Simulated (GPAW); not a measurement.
# Carbon nanotube (3, 3); one C replaced by S: one junction, three ways to compute it

The conductance of a carbon nanotube (3, 3); one C replaced by S at zero bias, for electrons of each energy, on one geometry (GPAW), by PBE and SZP basis; PBE and SZ basis; revPBE and SZP basis. SZ, SZP and DZP are atomic-orbital bases of growing size. The atoms stand where they were built, without relaxation. Both spins are treated alike.

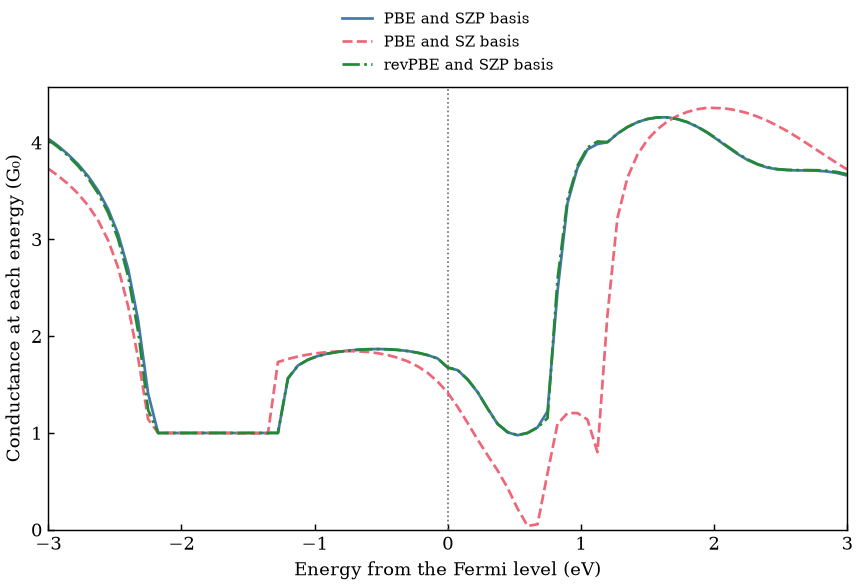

| run | conductance at the Fermi level (G₀ = 2e²/h) |
| --- | --- |
| PBE and SZP basis | 1.67 |
| PBE and SZ basis | 1.42 |
| revPBE and SZP basis | 1.67 |

At the Fermi level the conductances lie within 19 % of each other. The largest difference from the first one anywhere in the window is 3.2 G₀.

Measured cost of this study's runs, whether or not they are used above (GPAW, transmission, C143S, 144 atoms, k-mesh 1×1×3, transverse mesh 1×1), all on 1 thread of Arm Neoverse V1, shared host:

| level | basis | wall time |
| --- | --- | --- |
| PBE, LCAO | szp(dzp) | 22 min |
| PBE, LCAO | sz(dzp) | 4.3 min |
| revPBE, LCAO | szp(dzp) | 22 min |
